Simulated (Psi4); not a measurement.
**Cl2Mn (MnCl2) at U-wB97X-V/def2-TZVP**

What is the energy change on altering one bond length of Cl2Mn (MnCl2) at U-wB97X-V/def2-TZVP? 

The calculation is run with Psi4 1.11.

**1. Starting point**

The species is Cl2Mn (3 atoms), typed as a sextet with charge 0. As SMILES, `[Cl][Mn][Cl]`. The shape comes from GFN2-xTB, which is rough for such elements, and wasn't checked as a minimum.

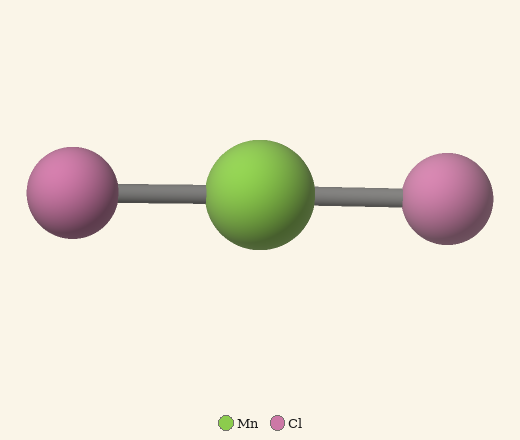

Viewed from a chosen angle; manganese green, chlorine pink.

**2. The energy at U-wB97X-V/def2-TZVP**

File cl2mn.py:

```python
import psi4

psi4.set_memory('1600 MB')
psi4.set_num_threads(1)
psi4.set_output_file('run.log', False)

geom = psi4.geometry("""
0 6
Mn    -0.006010    -0.003470    -0.000290
Cl    -0.011780    -0.016540     1.975390
Cl     0.017790     0.020000    -1.975100
symmetry c1
no_reorient
no_com
""")

psi4.set_options({
    'reference': 'uks',
    'puream': True,
    'e_convergence': 1e-09,
    'd_convergence': 1e-08,
    'scf_type': 'pk',
    'dft_radial_points': 99,
    'dft_spherical_points': 590,
    'maxiter': 200,
})

e_tot = psi4.energy("wb97x-v/def2-TZVP", molecule=geom)
print(f'total energy {e_tot:.8f} hartree = {e_tot * 27.211386:.5f} eV')
```

Command:

```
python cl2mn.py
```

run.log:

```text
h
    h
    h

    -----------------------------------------------------------------------

    Memory:     1.5 GiB
    Threads:    1
                ecpint, einsums, f̶o̶r̶t̶e̶, gauxc, gcp, g̶d̶m̶a̶, geometric, g̶p̶u̶_̶d̶f̶c̶c̶,
                i̶n̶t̶e̶g̶r̶a̶t̶o̶r̶x̶x̶, i̶p̶i̶, libefp, m̶d̶i̶, m̶p̶2̶d̶, m̶r̶c̶c̶, ooo,
                o̶p̶e̶n̶f̶e̶r̶m̶i̶o̶n̶p̶s̶i̶4̶, pcmsolver, p̶s̶i̶4̶f̶o̶c̶k̶c̶i̶, p̶s̶i̶x̶a̶s̶,
                p̶y̶e̶i̶n̶s̶u̶m̶s̶, r̶e̶s̶p̶, s̶i̶m̶i̶n̶t̶, s̶n̶s̶m̶p̶2̶,
                v̶2̶r̶d̶m̶_̶c̶a̶s̶s̶c̶f̶

   => Loading Basis Set <=

    Name: DEF2-TZVP
    Role: ORBITAL
    Keyword: BASIS

         ---------------------------------------------------------
                                   SCF
                              UKS Reference
                        1 Threads,   1525 MiB Core
         ---------------------------------------------------------

  ==> Geometry <==

    Molecular point group: c1
    Full point group: C1

    Geometry (in Angstrom), charge = 0, multiplicity = 6:

[... 89 lines left out ...]
    Weights Tolerance      =       1.00E-15
[... 55 lines left out ...]
   @UKS iter   1: -2064.46130382086949    5.90992e+00   4.16566e-02 DIIS/ADIIS
[... 2 lines left out ...]
   @UKS iter   4: -2071.16454551498737   -6.35226e+00   1.95079e-03 DIIS/ADIIS
[... 2 lines left out ...]
   @UKS iter   7: -2071.25777760228129   -4.12457e-03   1.48960e-04 DIIS/ADIIS
[... 2 lines left out ...]
   @UKS iter  10: -2071.25835162962403   -6.77019e-06   5.01552e-06 DIIS
[... 2 lines left out ...]
   @UKS iter  13: -2071.25835215538700   -4.01224e-09   1.72391e-07 DIIS
[... 2 lines left out ...]
   @UKS iter  16: -2071.25835215591087   -2.27374e-12   3.68022e-09 DIIS
[... 10 lines left out ...]
   @S^2 Expected:                8.750000000E+00
[... 2 lines left out ...]
   @S   Observed:                2.500000000E+00
[... 36 lines left out ...]
    Final Occupation by Irrep:
              A
    DOCC [    27 ]
    SOCC [     5 ]
    NA   [    32 ]
    NB   [    27 ]

  @UKS Final Energy: -2071.25835215591087

   => Energetics <=

    Nuclear Repulsion Energy =            266.4091038199032937
    One-Electron Energy =               -3388.8967442046855467
    Two-Electron Energy =                1134.0973019235027550
    DFT Exchange-Correlation Energy =     -83.1124812876137185
    Empirical Dispersion Energy =           0.0000000000000000
    VV10 Nonlocal Energy =                  0.2444675929820055
    Total Energy =                      -2071.2583521559108704

  UHF NO Occupations:
  HONO-2 :   30  A 1.0000000
  HONO-1 :   31  A 1.0000000
  HONO-0 :   32  A 1.0000000
  LUNO+0 :   33  A 0.0026279
  LUNO+1 :   34  A 0.0007321
  LUNO+2 :   35  A 0.0007320
  LUNO+3 :   36  A 0.0002510

Computation Completed

Properties will be evaluated at   0.000000,   0.000000,   0.000000 [a0]

Properties computed using the SCF density matrix

 Multipole Moments:

 ------------------------------------------------------------------------------------
     Multipole            Electronic (a.u.)      Nuclear  (a.u.)        Total (a.u.)
 ------------------------------------------------------------------------------------

 L = 1.  Multiply by 2.5417464519 to convert [e a0] to [Debye]
 Dipole X            :          0.0777027           -0.0908580           -0.0131554
 Dipole Y            :          0.0451961           -0.0527801           -0.0075840
 Dipole Z            :          0.0028884           -0.0043842           -0.0014957
 Magnitude           :                                                    0.0152584

 ------------------------------------------------------------------------------------

	total time  =         74 seconds =       1.23 minutes
```

Standard output:

```text
total energy -2071.25835216 hartree = -56361.81053 eV
```

Run time: 76 s. Hardware: 1 thread of Intel Xeon Platinum 8259CL at 2.50GHz (Skylake/Cascade Lake), shared host; peak memory 0.92 GiB.

**3. The distorted shape**

File cl2mn.in:

```
memory 1.6 GB

molecule {
  0 6
  Mn    -0.04733764    -0.04203885     2.98499438
  Cl    -0.05824136    -0.06673757     6.71848849
  Cl     0.03361823     0.03779452    -3.73239807
  units bohr
  symmetry c1
  no_reorient
  no_com
}

set {
  basis def2-TZVP
  reference uks
  puream true
  e_convergence 1e-09
  d_convergence 1e-08
  scf_type pk
  dft_radial_points 99
  dft_spherical_points 590
  maxiter 200
}

energy_value, wavefunction = energy("wb97x-v", return_wfn=True)
```

Command:

```
psi4 -n 1 cl2mn.in cl2mn.out
```

cl2mn.out, shortened:

```text
[...]
  Running in c1 symmetry.
[...]
  Nuclear repulsion =  204.741649102709857
[...]
  Multiplicity = 6
[...]
  Nalpha       = 32
  Nbeta        = 27
[...]
   @UKS iter   2: -1966.28363308410076    9.61186e+01   6.86498e-02 ADIIS/DIIS
[...]
   @UKS iter  20: -2071.16171825481433   -5.57066e-10   4.20204e-08 DIIS
[...]
   @S^2 Observed:                8.768508350E+00
[...]
  @UKS Final Energy: -2071.16171825489664
   => Energetics <=
    Nuclear Repulsion Energy =            204.7416491027098573
    One-Electron Energy =               -3264.3611155577091267
    Two-Electron Energy =                1071.2173790242770792
    DFT Exchange-Correlation Energy =     -83.0073671529367090
    Empirical Dispersion Energy =           0.0000000000000000
    VV10 Nonlocal Energy =                  0.2477363287628025
    Total Energy =                      -2071.1617182548966412
[...]
 Multipole Moments:
 ------------------------------------------------------------------------------------
     Multipole            Electronic (a.u.)      Nuclear  (a.u.)        Total (a.u.)
 ------------------------------------------------------------------------------------
 L = 1.  Multiply by 2.5417464519 to convert [e a0] to [Debye]
 Dipole X            :          1.5516074           -1.6020342           -0.0504268
 Dipole Y            :          1.4978249           -1.5430031           -0.0451782
 Dipole Z            :       -122.1269644          125.3883966            3.2614322
 Magnitude           :                                                    3.2621349
[...]
```

Wall time 1.7 min (1 thread of Intel Xeon Platinum 8259CL at 2.50GHz (Skylake/Cascade Lake), shared host); peak memory 0.94 GiB.

**4. What came out**

At U-wB97X-V/def2-TZVP:

```
                                                           quantity           value
                                          first shape: total energy  -2071.25835 Eh
                                         first shape: dipole moment          0.04 D
                    first shape: HOMO energy (highest over α and β)       -10.46 eV
                     first shape: LUMO energy (lowest over α and β)        -1.15 eV
                                                  first shape: ⟨S²⟩           8.759
                                      distorted shape: total energy  -2071.16172 Eh
                                     distorted shape: dipole moment          8.29 D
                distorted shape: HOMO energy (highest over α and β)        -8.82 eV
                 distorted shape: LUMO energy (lowest over α and β)        -2.66 eV
                                              distorted shape: ⟨S²⟩           8.769
energy change with the Mn1–Cl3 bond stretched from 1.975 to 3.555 Å        2.630 eV
```

What this shows: With the Mn1–Cl3 bond stretched from 1.975 to 3.555 Å the energy rises by 2.63 eV (61 kcal/mol). The first shape isn't relaxed at this level, so the change isn't measured from a minimum.
